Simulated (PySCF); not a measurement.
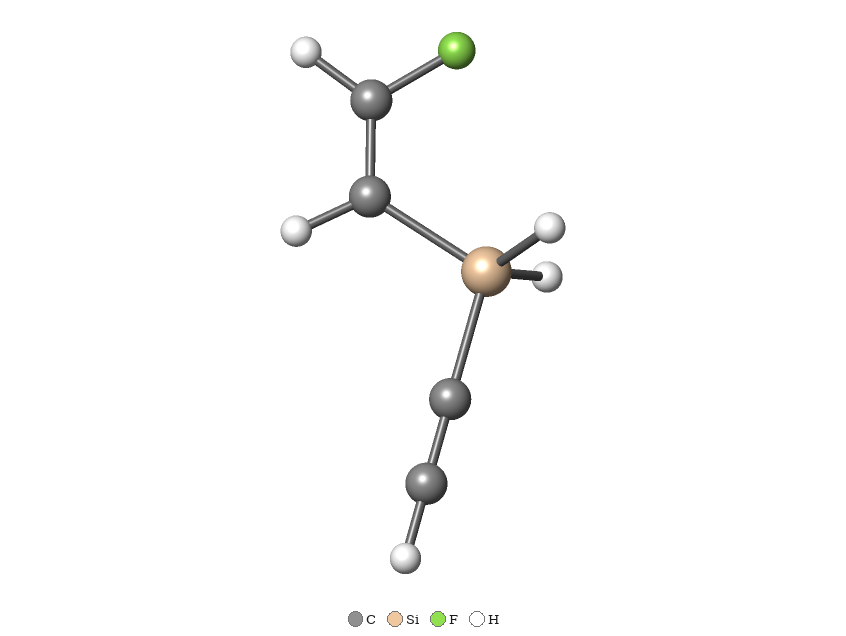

Figure drawn from computed geometries.

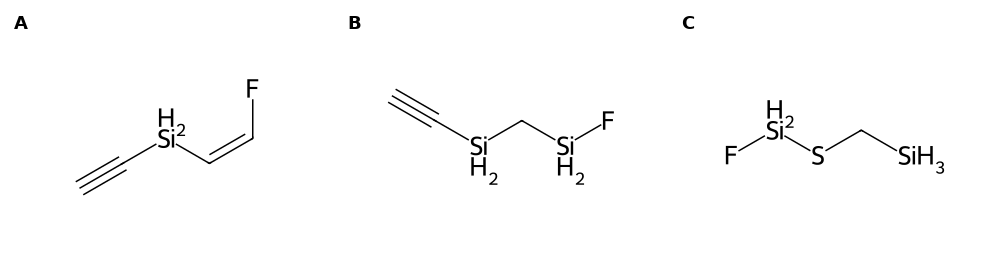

The first picture shows one of the molecules drawn in the second. Which?

A, `C#C[SiH2]/C=C\F`.

Cost: 3 timed runs behind this (inputs of 11 to 13 atoms) took 37 to 47 s of wall time each, on one thread of Arm Neoverse V1 or Arm Neoverse V2. The hosts were shared with other jobs.
